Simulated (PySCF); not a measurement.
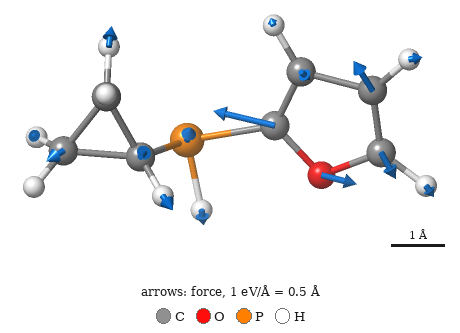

Starting geometry of C7H9OP with the computed forces as blue arrows. A ball-and-stick model, seen from a free direction.

The start comes from GFN2-xTB. Its atoms were then displaced at random by about 0.01 Å.

Theory: PBE0-D3(BJ)/def2-SVP geometry optimisation, gas phase in PySCF 2.14.0, density-fitted response routines. 

### Is this structure relaxed? If not, where do the atoms go?

It isn't relaxed: the largest force vector, on a C atom, is 2.45 eV/Å. The final displacements have little in common with the starting forces (cosine between the two patterns −0.05). The largest move after the best rigid fit is that of an H atom, 1.45 Å. By element the largest moves are H 1.45 Å, O 0.82 Å, C 0.73 Å, P 0.42 Å. Among the contacts that change: C–O 1.321 → 1.362 Å, C–P 1.848 → 1.813 Å, H–P 1.398 → 1.429 Å, C–C 1.337 → 1.364 Å. Bond angles that change, for instance: C–P–H 92.3° → 97.0°, O–C–P 116.5° → 120.6°, C–C–H 124.4° → 127.8°. Among other motions, torsion angles change about C–P by about 60°. The energy falls by 5.99 kcal/mol in 11 geometry steps. The run took 3 min on 1 thread of Arm Neoverse V1, on a shared host.
